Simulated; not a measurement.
# What other settings do to the phonons of In3As (model cell, started as BiF3 type)

Aim: a phonon run on In3As (model cell, started as BiF3 type) at the usual settings, then tests of other inputs against it.

Method: DFT PBEsol, scalar-relativistic, plane waves, PAW.

The structure was built from a prototype and need not be the compound's stable phase.

## Step 1: Starting point

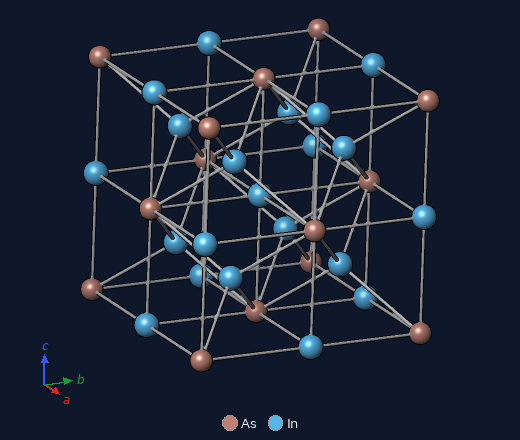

The starting structure, seen slightly off an axis (arsenic pink, indium blue). This picture shows the conventional cell, with its axes. Some periodic images of atoms are drawn too.

## Step 2: Modes at Γ

The cell comes from relaxations at this level that are not shown. The zone centre comes first: it holds the modes that light can see, as far as symmetry allows. No field response is asked, since the mesh shows no gap.

Input file input.yaml:

```yaml
crystal:
  lattice:
    - [0.0, 3.6418882994, 3.6418882994]
    - [3.6418882994, 0.0, 3.6418882994]
    - [3.6418882994, 3.6418882994, 0.0]
  atoms:
    - { symbol: As, position: [0.0, 0.0, 0.0] }
    - { symbol: In, position: [0.25, 0.25, 0.25] }
    - { symbol: In, position: [0.75, 0.75, 0.75] }
    - { symbol: In, position: [0.5, 0.5, 0.5] }
kpoints:
  mp_grid: { grid: [10, 10, 10] }
hamiltonian:
  xc: pbesol
scf:
  occupations: { method: methfessel_paxton, width: 0.15 }
output:
  eigenvalues: true
phonons:
  method: dfpt
```

Started as:

```bash
dft run input.yaml --threads 4 --pin off --max-ram 7168MiB --backend cpu --events-out ev --progress --plain --runs-dir out
```

Numbers of over 12 decimals in the logs are rounded to 6 here.

The log of the run:

```text
zone centre: on kpoints.mp_grid the ground state, and the responses unless they are solved on pairs of k-points, stand on 102 of the mesh's 1000 k-points, reduced under 8 symmetry operations, with k and −k counted as one. Each operation leaves every solved displacement unchanged or reverses it
Engine: dft, aarch64-unknown-linux-gnu
Pseudopotentials: kind: paw
Pseudopotential: As, paw, valence charge 15, recommended cutoff 420 eV (normal), As.paw
Pseudopotential: In, paw, valence charge 13, recommended cutoff 420 eV (normal), In.paw
Functional definition: PBEsol
  exchange = pbesol_x
  correlation = pbesol_c
Crystal: 4 atoms, lattice volume = 96.607 Å³
Basis set: ecut = 420 eV, 1917 PW (Γ), exchange–correlation on 72×72×72 points (8 copies of the dense FFT grid, shifted against one another)
Bands: 33, of which v1, the nominal top of the filled ones, is band 27 counted from 1 (26 counted from 0)
Symmetry: 48 space group operations
k-points: 102 of 1000 (irreducible under 8 space group operations, time reversal used)
Non-local potential: As, projectors of the file, l = 0: 2, l = 1: 2, l = 2: 3, l = 3: 1
Non-local potential: In, projectors of the file, l = 0: 2, l = 1: 2, l = 2: 2, l = 3: 2
PAW form: soft (Blöchl's): semilocal exchange-correlation on the pseudo side does not see the compensation charge
PAW frozen core: As, regenerated for the run's functional, and the local potential with it (the file was generated under x = pbe(κ = 0.804, μ = 0.219515), c = pbe(β = 0.066725))
PAW frozen core: In, regenerated for the run's functional, and the local potential with it (the file was generated under x = pbe(κ = 0.804, μ = 0.219515), c = pbe(β = 0.066725))
PAW one-centre angular grid: As, 590 points (default); XC on 64 Gauss nodes
PAW one-centre angular grid: In, 590 points (default); XC on 64 Gauss nodes
Initial density: superposition of atomic densities (neutral atoms: chi_scale 0, normalization atom), corrected by the library's trained network
Initial wavefunctions: pseudopotential atomic-orbital guess
Functional: x = pbesol(κ = 0.804, μ = 0.123457), c = pbesol(β = 0.046)
SCF iter   1: F=—  HF=-21388.837741 eV  |F-HF|=—  |Δ(HF+E_count)|=         —  Δρ=3.38e-3  dr2=1.10e-2  ethr=1.77e-3  ⟨swp⟩=6.6  Hψ=13935  notcnv=0
preconditioner: auto → Kerker (q_TF=auto, 2.476 Å⁻¹)  [metal: Δε(μ)=0.005 eV  Ē_g=14.173 eV  σ=0.150 eV  W_gap=0.03  n_scr=26 (ndim 8)  ℏωp=25.1 eV  f_vac=0.000  D(μ)=2.18/eV (n_scr^D=14)]
SCF iter   2: F=—  HF=-21388.830395 eV  |F-HF|=—  |Δ(HF+E_count)|=   7.35e-3  S|Δr|=    0.00e0  Δρ=1.75e-3  dr2=2.98e-3  ethr=2.04e-5  ⟨swp⟩=2.3  Hψ=6958  notcnv=0
SCF iter   3: F=—  HF=-21388.829391 eV  |F-HF|=—  |Δ(HF+E_count)|=   1.00e-3  S|Δr|=    0.00e0  Δρ=3.79e-4  dr2=1.61e-4  ethr=5.52e-6  ⟨swp⟩=2.0  Hψ=5403  notcnv=0
SCF iter   4: F=—  HF=-21388.829335 eV  |F-HF|=—  |Δ(HF+E_count)|=   5.61e-5  S|Δr|=    0.00e0  Δρ=1.73e-4  dr2=2.71e-5  ethr=2.99e-7  ⟨swp⟩=2.0  Hψ=6001  notcnv=0
SCF iter   5: F=—  HF=-21388.829331 eV  |F-HF|=—  |Δ(HF+E_count)|=   4.00e-6  S|Δr|=    0.00e0  Δρ=6.82e-5  dr2=4.14e-6  ethr=5.03e-8  ⟨swp⟩=2.0  Hψ=6014  notcnv=0
SCF iter   6: F=—  HF=-21388.829330 eV  |F-HF|=—  |Δ(HF+E_count)|=   1.51e-7  S|Δr|=    0.00e0  Δρ=3.23e-5  dr2=6.73e-7  ethr=7.66e-9  ⟨swp⟩=2.0  Hψ=6013  notcnv=0
SCF iter   7: F=—  HF=-21388.829330 eV  |F-HF|=—  |Δ(HF+E_count)|=   2.55e-7  S|Δr|=    0.00e0  Δρ=1.20e-5  dr2=9.71e-8  ethr=1.25e-9  ⟨swp⟩=2.7  Hψ=6210  notcnv=0
SCF iter   8: F=—  HF=-21388.829330 eV  |F-HF|=—  |Δ(HF+E_count)|=   4.85e-8  S|Δr|=    0.00e0  Δρ=9.71e-7  dr2=1.18e-9  ethr=1.80e-10  ⟨swp⟩=2.0  Hψ=5976  notcnv=0
SCF iter   9: F=—  HF=-21388.829330 eV  |F-HF|=—  |Δ(HF+E_count)|=  3.02e-10  S|Δr|=    0.00e0  Δρ=1.78e-7  dr2=4.14e-11  ethr=2.19e-12  ⟨swp⟩=2.0  Hψ=6020  notcnv=0
SCF iter  10: F=-21388.829330 eV  HF=-21388.829330 eV  |F-HF|=7.28e-12  |Δ(HF+E_count)|=  3.64e-12  S|Δr|=    0.00e0  Δρ=3.15e-8  dr2=1.15e-12  ethr=1.00e-12  ⟨swp⟩=8.5  Hψ=16107  notcnv=0
SCF 1 converged in 10 iterations: F = -21388.829330 eV  dr2 = 1.15e-12
  greatest PAW one-centre occupation: 0.999 electrons in one spin orbital (limit 2), on the As atom at site 0 (counted from 0), in its partial waves of l = 2
DFPT response loops at Γ: preconditioner auto → Kerker (q_TF=auto, 2.476 Å⁻¹) (partly filled bands, converged f_vac=0.000); β = 1.00, the filter's whole step (`scf.mixing.beta` (0.50) is not read by the response loops under this deck's `scf.mixing.preconditioner`; to damp them name `kerker` or `kerker_dos`, under which they read `scf.mixing.beta`, and type it under 1.00, their step now; both keys bind the ground state too); Broyden in place of MSR1
SCF converged after 10 iterations
Stability not checked: this state was not tested for a lower state beside it, because cold or Methfessel-Paxton smearing, or corrected tetrahedra, fill the levels in a way that the test cannot read (fill_not_monotonic; see scf.lower_state_search)
Free energy (F): -21388.829330 eV
Harris-Foulkes:  -21388.829330 eV  (|F-HF|=7.28e-12)
Internal energy: -21388.831053 eV  (E = F + TS)
E sigma→0 (E₀):  -21388.829761 eV
Entropy (-TS):   0.001723 eV (0.431 meV/atom)
Fermi energy:    10.611179 eV
--- Per-component energies (eV) ---
  E_band       = -282.814782
  E_kinetic    = 827.125164
  E_local      = -4776.300234  (includes V_loc(G=0)·N_el)
  E_nonlocal   = 433.354397
  E_hartree    = 2137.700413
  E_xc         = -721.638250
  E_vxc        = -381.337099  (∫ρ·V_xc dr)
  E_paw        = -14034.968650  (= ΣΔE_a)
  E_vpaw       = -661.057905  (= ΣTr[D̂ρ^β])
  E_aug_tail   = 0.000082  (compensation charges beyond the density's cutoff)
  E_ewald      = -5255.778112
  E_core_change = 1.674136  (= ΣΔE_core)
  E_smearing   = 0.001723  (= −TS)
  E_closure    = -0.000000  (closes the sum)
  Σ components = -21388.829330   (vs F -21388.829330, Δ=0.00e0)
--- Band table (eV; the first three rows and the last of 102) ---
  k-point 0: bands = [... 23 lower, 8.7806, 8.7806, 8.7806, 10.5478, 10.5478, 10.5478, 11.1944, 11.6109, ... 2 higher]
  k-point 1: bands = [... 23 lower, 8.6733, 8.6733, 8.9163, 10.1678, 10.6267, 10.6267, 11.4718, 11.5934, ... 2 higher]
  k-point 2: bands = [... 23 lower, 8.4734, 8.4734, 9.3137, 9.4380, 10.4633, 10.4633, 11.9696, 11.9696, ... 2 higher]
  k-point 101: bands = [... 23 lower, 4.6552, 8.4595, 9.3632, 10.0163, 10.8774, 13.2384, 13.6222, 15.6695, ... 2 higher]
--- Phonons (Γ-DFPT): 3 representative perturbations + reference, on 102 of 1000 k-points (Σ response iterations 9) ---
  k mesh reduced under 8 symmetry operations, with k and −k counted as one. Each operation leaves every solved displacement unchanged or reverses it
  ASR residual: 2.630e-5 → 0.000e0 eV/Å²; symmetrization residual: 8.978e-6 eV/Å²
  ASR residual per site (eV/Å²): 2.63e-5 3.42e-6 3.42e-6 1.18e-5
  Γ frequencies (cm⁻¹): 0.00 0.00 0.00 67.01 67.01 67.01 80.80 80.80 80.80 96.81 96.81 96.81
  non-analytic LO–TO correction: not included (Born effective charges unavailable; polar crystals: no LO–TO splitting at Γ)
```

Run time: 75 s. Hardware: 4 threads of Arm Neoverse N1, shared host; peak memory 1.4 GiB; 4.5 min of CPU time.

Numbers from this step:

* volume per atom: 24.15 Å³
* gap on the k-mesh: 0 eV
* sum-rule residual before enforcement: 2.63e-5 eV/Å²
* point group: m-3m
* highest optical mode at the zone centre (no LO-TO term): 96.81 cm⁻¹
* lowest optical zone-centre mode: 67.01 cm⁻¹

Patterns of degenerate modes are one choice out of their space. The modes at Γ (shares of kinetic energy by element, %):

```
mode  frequency (cm⁻¹)  symmetry  As %  In %
   1               0.0  acoustic    18    82
   2               0.0  acoustic    18    82
   3               0.0  acoustic    18    82
   4              67.0       T1u    74    26
   5              67.0       T1u    74    26
   6              67.0       T1u    74    26
   7              80.8       T2g     0   100
   8              80.8       T2g     0   100
   9              80.8       T2g     0   100
  10              96.8       T1u     8    92
  11              96.8       T1u     8    92
  12              96.8       T1u     8    92
```

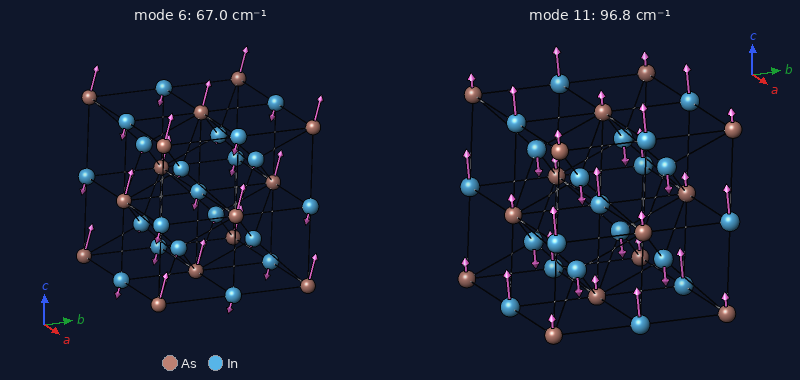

Displacement patterns of modes 6 and 11 at Γ; arrows are exaggerated. Some periodic images of atoms are drawn too.

Before it was imposed, the acoustic sum rule was missed by 2.6e-5 eV/Å². Small misses are needed for a sound result but don't prove that mesh and cutoff are converged. The lowest optical mode is real, 67.0 cm⁻¹.

## Step 3: Phonons on a q mesh

Stability and thermal properties need the whole zone. Linear response on a 2×2×2 q mesh gives force constants as far as a supercell of that size would.

input.yaml: that of step 2 with these lines changed.

```diff
@@ -20 +20,8 @@
   method: dfpt
+  qmesh: [2, 2, 2]
+  temperatures: { t_max: 1000, t_step: 50 }
+  qpath:
+    path:
+      - [[0.0, 0.0, 0.0], [0.5, 0.0, 0.5], [0.625, 0.25, 0.625]]
+      - [[0.375, 0.375, 0.75], [0.0, 0.0, 0.0], [0.5, 0.5, 0.5], [0.5, 0.25, 0.75], [0.5, 0.0, 0.5]]
+    npoints: 10
```

The log of the run:

```text
Warning: phonons: the dynamical matrix that this run interpolates holds no multipole term above the dipole-dipole one, and a site of this crystal is no centre of inversion, so its interpolated transverse optical and acoustic branches and sound speeds can stay off near Gamma, and the density of states and the thermodynamics with them. What a run solves at a wave vector of phonons.qpoints, Gamma apart, where the deck admits one, is free of this, and under fd what a larger phonons.supercell samples
[...]
Crystal: 4 atoms, lattice volume = 96.607 Å³
Basis set: ecut = 420 eV, 1917 PW (Γ), exchange–correlation on 72×72×72 points (8 copies of the dense FFT grid, shifted against one another)
Bands: 33, of which v1, the nominal top of the filled ones, is band 27 counted from 1 (26 counted from 0)
Symmetry: 48 space group operations
k-points: 47 of 1000
[...]
SCF iter   1: F=—  HF=-21388.837746 eV  |F-HF|=—  |Δ(HF+E_count)|=         —  Δρ=3.37e-3  dr2=1.10e-2  ethr=1.77e-3  ⟨swp⟩=6.6  Hψ=6386  notcnv=0
[...]
SCF iter  10: F=-21388.829330 eV  HF=-21388.829330 eV  |F-HF|=3.64e-12  |Δ(HF+E_count)|=  1.46e-11  S|Δr|=    0.00e0  Δρ=3.49e-8  dr2=1.30e-12  ethr=1.00e-12  ⟨swp⟩=8.5  Hψ=7811  notcnv=0
SCF 1 converged in 10 iterations: F = -21388.829330 eV  dr2 = 1.30e-12
[...]
iter 1 solved again at ethr=2.62e-7 eV; its pass at ethr=3.10e-3 eV (dr2=1.42e-4 eV) is discarded
SCF iter   1: F=—  HF=-21388.829329 eV  |F-HF|=—  |Δ(HF+E_count)|=         —  Δρ=1.68e-6  dr2=1.36e-9  ethr=2.62e-7  ⟨swp⟩=2.4  Hψ=9614  notcnv=0
eigensolver tolerance schedule: the retry pair's looser diagonalisation over-reported the residual by 104439.59 of it (diagonalisation noise at an unbounded share of the residual, at the tolerance the schedule requests for it); recorded, not acted on — ethr = c·dr2/N_el stays at c = 1.0e-1
[...]
SCF iter   2: F=—  HF=-21388.829330 eV  |F-HF|=—  |Δ(HF+E_count)|=   8.24e-7  S|Δr|=    0.00e0  Δρ=1.02e-6  dr2=5.28e-10  ethr=2.51e-12  ⟨swp⟩=3.8  Hψ=4052  notcnv=0
[...]
SCF iter   6: F=-21388.829330 eV  HF=-21388.829330 eV  |F-HF|=7.28e-12  |Δ(HF+E_count)|=  3.64e-12  S|Δr|=    0.00e0  Δρ=1.35e-7  dr2=8.59e-12  ethr=1.00e-12  ⟨swp⟩=1.0  Hψ=3310  notcnv=0
SCF 2 converged in 6 iterations: F = -21388.829330 eV  dr2 = 8.59e-12
phonons: the bands overlap, so this run is a metal and interpolates without the dipole-dipole term. If the crystal is really an insulator or semiconductor, its LO-TO splitting is missing
NSCF: frozen V_eff on 47 k-points
[...]
DFPT response loops at q = (0, 0, 0) (fractional): preconditioner auto → Kerker (q_TF=auto, 2.476 Å⁻¹) (partly filled bands, converged f_vac=0.000); β = 1.00, the filter's whole step (`scf.mixing.beta` (0.50) is not read by the response loops under this deck's `scf.mixing.preconditioner`; to damp them name `kerker` or `kerker_dos`, under which they read `scf.mixing.beta`, and type it under 1.00, their step now; both keys bind the ground state too); Broyden in place of MSR1
[...]
SCF converged after 10 iterations
[...]
Free energy (F): -21388.829330 eV
[...]
Internal energy: -21388.831053 eV  (E = F + TS)
E sigma→0 (E₀):  -21388.829761 eV
Entropy (-TS):   0.001723 eV (0.431 meV/atom)
Fermi energy:    10.611179 eV
[...]
--- Band table (eV; the first three rows and the last of 47) ---
  k-point 0: bands = [... 23 lower, 8.7806, 8.7806, 8.7806, 10.5478, 10.5478, 10.5478, 11.1944, 11.6109, ... 2 higher]
  k-point 1: bands = [... 23 lower, 8.6733, 8.6733, 8.9163, 10.1678, 10.6267, 10.6267, 11.4718, 11.5934, ... 2 higher]
  k-point 2: bands = [... 23 lower, 8.4734, 8.4734, 9.3137, 9.4380, 10.4633, 10.4633, 11.9696, 11.9696, ... 2 higher]
  k-point 46: bands = [... 23 lower, 4.6552, 8.4595, 9.3632, 10.0163, 10.8774, 13.2384, 13.6222, 15.6695, ... 2 higher]
--- Phonons (Γ-DFPT): 3 representative perturbations + reference (Σ response iterations 9) ---
  ASR residual: 3.615e-5 → 0.000e0 eV/Å²; symmetrization residual: 9.363e-6 eV/Å²
  ASR residual per site (eV/Å²): 3.61e-5 2.51e-6 2.51e-6 1.33e-5
[...]
--- Phonons (arbitrary-q DFPT): 3 irreducible q on the 2×2×2 mesh ---
  q = [0.0000, 0.0000, 0.0000] (star 1, of the zone-centre solve; hermiticity 7.88e-6, symmetrization 1.29e-11): -0.00 -0.00 -0.00 67.01 67.01 67.01 80.80 80.80 80.80 96.81 96.81 96.81
  q = [0.0000, 0.0000, -0.5000] (star 4, 3 solved perturbations on 282 of 1000 k-point pairs; hermiticity 5.85e-6, symmetrization 1.73e-6): -85.96 -23.33 -23.33 16.52 16.52 35.53 69.90 71.35 71.35 92.61 98.39 98.39
  q = [0.0000, -0.5000, -0.5000] (star 3, 6 solved perturbations in 819 linear systems a pass and spin channel, the states on 171 of 1000 k-point pairs; hermiticity 1.16e-5, symmetrization 1.38e-8): -83.75 -47.46 -47.46 7.81 7.81 53.99 57.56 57.56 73.35 80.54 115.57 115.57
  sum rule: each row above includes the acoustic sum rule's correction from the zone centre's row sums; it moved no ω² by more than (0.36 cm⁻¹)²
  mesh force constants: q→R imaginary residual 2.73e-17; ASR residual 3.615e-5 → 0.000e0 eV/Å²; symmetrization residual 1.332e-15 eV/Å²
  interpolated dispersion: 62 rows × 12 modes
  density of states and harmonic sums: on the 16×16×16 q-mesh, interpolated from the force constants of a 2×2×2 supercell (no non-analytic term)
  largest difference from the sums on the solved wave vectors: F 6.94e-2 eV, S 7.53e-5 and C_V 5.84e-6 eV/K
  zero-point energy: 0.036846 eV/cell   skipped modes (ω ≤ 0): 440, of them read as no rigid motion or as one in doubt: 437 (3.067e0 modes/cell left out, lowest -85.96 cm⁻¹)   left out of the sums: 2.56e-1 of the cell's modes: C_V's classical limit lies that fraction below 3 k_B per atom; for a crystal, a wire or a layer, F and S can be off by more, and a phonons.interpolated_qmesh denser along its periods is the remedy for the sampling
```

It took 6.5 min on 4 threads; peak memory 2.4 GiB; 24 min of CPU time.

Numbers from this step:

```
sum-rule residual before enforcement                    : 3.61e-5 eV/Å²
lowest frequency on the path                            : -85.96 cm⁻¹
highest frequency on the path or at a solved wavevector : 115.6 cm⁻¹
lowest mode on the q mesh (acoustic modes at Γ apart)   : -85.96 cm⁻¹
```

Frequencies (cm⁻¹) solved at each irreducible wavevector; negative means imaginary. Frequencies by wavevector, by row:

```
q in reciprocal lattice units  star  mode 1  mode 2  mode 3  mode 4  mode 10  mode 11  mode 12
                        0 0 0     1       0       0       0      67     96.8     96.8     96.8
                     0 0 -0.5     4     -86   -23.3   -23.3    16.5     92.6     98.4     98.4
                  0 -0.5 -0.5     3   -83.8   -47.5   -47.5     7.8     80.5    115.6    115.6
```

Symmetry leaves 3 wavevectors to solve. The lowest mode among them, the acoustic zeros apart, lies at q = (0, 0, -0.5) and is imaginary, 86.0i cm⁻¹, so the energy falls along it.

## Step 4: Test: a path without a q mesh

The change under test: a path without a q mesh. Against the base run the input also has a cap on SCF iterations.

input.yaml, the sections that differ from step 3:

```yaml
scf:
  occupations: { method: methfessel_paxton, width: 0.15 }
  max_iter: 100
phonons:
  method: dfpt
  qpath: { path: [[0, 0, 0], [0.5, 0, 0]], npoints: 10 }
# crystal, kpoints, hamiltonian, output: as in step 3
```

The log of the run:

```text
Error: invalid value for `phonons.qpath`: set with method: dfpt but no qmesh — the dispersion is interpolated from the force constants that qmesh's solves give; without qmesh the run has at most the zone centre's force constants, and it interpolates nothing from them; set qmesh ([4, 4, 4], say), the mesh of wave vectors that is solved, alongside qpath
```

The job ended after 0.02 s (4 threads; peak memory 0.14 GiB).

The program refused the input before any cycle.

The program's message: “Error: invalid value for `phonons.qpath`: set with method: dfpt but no qmesh — the dispersion is interpolated from the force constants that qmesh's solves give; without qmesh the run has at most the z …”

The fault put into the input: a path without a q mesh.

(Part 1 of 2 ends here.)

[Logs are printed without paths, hosts, clocks, repeated set-up lines and the standing remarks that a program may print on its own settings, such as how far it seeks lower states.]

[Hosts, paths, dates, database ids (printed as entryN), source tags and the programs' standing remarks are cut or masked in the printed files.]
